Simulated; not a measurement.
# 1T-SbSI bilayer, AB: dipole of the cell against applied field, fitted and tested on a withheld row

System: 1T-SbSI bilayer, AB, 2 I, 2 Sb and 2 S in the cell. Cell as run: a = 4.022, b = 4.022, c = 28.067 Å, angles 90.0, 90.0, 120.0°, 6 atoms. From the study “1T-SbSI bilayer (AB) in a perpendicular field”.

Method: plane-wave DFT, PBE-D3(BJ), built-in PAW; response to a field along the normal, atoms held. The program's warnings: xc potential rough in thin density. Semilocal functionals give gaps that are too small, and excitons are not included. The field series itself is without spin-orbit coupling.

Computed values, one withheld:

| applied field (V/Å) | dipole of the cell (e·Å) |
| --- | --- |
| -0.05 | -0.0995 |
| 0 | -0.0565 |
| 0.05 | ? |
| 0.1 | 0.0294 |
| 0.2 | 0.1154 |
| 0.3 | 0.2015 |

**Question.** What dipole of the cell should the row at applied field = 0.05 V/Å hold? Fit a suitable law to the other rows.

**Law.** In a weak field the induced dipole is proportional to the field, so the points should lie on a straight line whose intercept is the permanent dipole. In symbols, p = c0 + c1 F, with dipole of the cell in e·Å.

**Fit.** Least squares on 5 rows: the means are 0.11 for F and 0.03806 for the value; the sums about the means are Sxx = 0.082 and Sxy = 0.070512. So c1 = Sxy/Sxx = 0.859902 and c0 = 0.03806 − c1 × 0.11 = -0.056529.

```csv
applied field (V/Å),computed,fit,computed − fit
-0.05,-0.0995,-0.09952,0.00002
0,-0.0565,-0.05653,0.00003
0.1,0.0294,0.02946,-0.00006
0.2,0.1154,0.11545,-0.00005
0.3,0.2015,0.20144,0.00006
```

The slope, 0.86 e Å²/V, is the response of the cell; times 14.40 eV Å it is a polarisability volume α of 12.4 Å³. Over the cell's area of 14.01 Å², 4πα/A = 11.1 Å, which in a slab model is d (1 − 1/ε).

**Prediction.** At applied field = 0.05 V/Å the law predicts -0.01353 e·Å. The computed value is -0.0135 e·Å, within one unit of its last digit of the prediction. The row lies between fitted rows, so this is an interpolation. The miss is of the size of the rounding of the printed values.

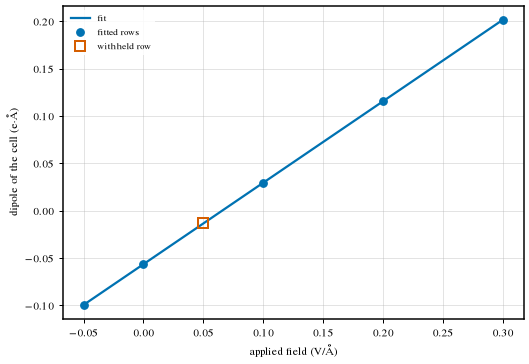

The rows, the fitted law and the withheld row.

Wall times in the study that this comes from, which may hold more runs than are used here (PBE-D3(BJ), SbSI, 6 atoms, k-mesh 12×12×1, cutoff 420 eV), all on 4 threads of Intel Xeon Platinum 8259CL at 2.50GHz (Skylake/Cascade Lake), shared host:

| run | runs | wall time |
| --- | --- | --- |
| SCF, bands and DOS | 2 | 30 to 32 s each |
| SCF and bands | 4 | 19 to 20 s each |

[Logs are printed without paths, hosts, clocks, repeated set-up lines and the standing remarks that a program may print on its own settings, such as how far it seeks lower states.]

[Hosts, paths, dates, database ids (printed as entryN), source tags and the programs' standing remarks are cut or masked in the printed files.]

[Maps of the electrostatic potential energy from the program leave out the sawtooth potential of an applied field or a dipole correction, so their vacuum need not be flat; planar profiles and work functions include it.]
